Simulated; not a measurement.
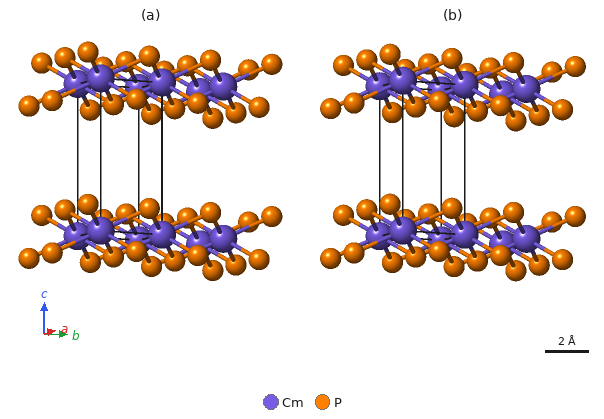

The structure of crystalline CmP$_{2}$ (built on the CdI2 type) before (left) and after (right) a relaxation, at one scale.

The picture is a ball-and-stick view of the cell of the calculation, repeated 1 × 2 × 1 with one cell outlined, seen from a free direction.

Case: volume × 0.960.

Method: DFT LDA, scalar-relativistic, plane waves, PAW.

Input
```yaml
crystal:
  lattice:
    - [4.1027912783, -1.0e-10, 0.0]
    - [-2.0513956391, 3.5531214735, 0.0]
    - [0.0, 0.0, 7.177778247]
  atoms:
    - { symbol: Cm, position: [0.0, 0.0, 0.0], spin: 6.31 }
    - { symbol: P, position: [0.3333333333, 0.6666666667, 0.1516206476] }
    - { symbol: P, position: [0.6666666667, 0.3333333333, 0.8483793524] }
basis:
  ecutwfc: 420
  ecutrho_ratio: 4
kpoints:
  mp_grid: { grid: [8, 8, 4] }
hamiltonian:
  xc: lda
scf:
  occupations: { method: gaussian, width: 0.05 }
output:
  forces: true
  stress: true
  eigenvalues: true
  populations: true
magnetization:
  spin_polarized: true
relax:
  f_tol: 0.01
  max_steps: 40
  cell: { stress_tol: 0.1, fix: [volume] }
```

Run as
```bash
dft run input.yaml --threads 4 --pin off --max-ram 4096MiB --backend cpu --events-out ev --progress --plain --runs-dir out
```

### Summarise the run.

The largest moves relative to the cell, 0.022 Å, are those of P2 and P3. P3 goes along −c. Cm stays in place. The drawn cell changes at constant volume: a = b 4.103 → 4.135 Å (+0.8 %), c 7.178 → 7.067 Å (−1.5 %). Near-neighbour distances that change, for instance: Cm1–P2 2.607 → 2.626 Å. The space group stays P-3m1 (No. 164). The energy falls by 2.0 meV per atom in 3 accepted moves (4 points after the start). Largest force component: 0.12 eV/Å at the start, 0.0054 eV/Å at the end. The pressure goes from 0.44 to −0.38 GPa. At 1 point the geometry stayed and the basis and grid were re-selected for the new cell (energy shift of less than 0.05 meV per atom at most each time). The run may lie on a higher electronic state than the lowest, so the end point isn't shown to be the ground-state structure. Cost: 28 s on 4 threads of Arm Neoverse N1, with other jobs on the host, peak memory 0.53 GiB.
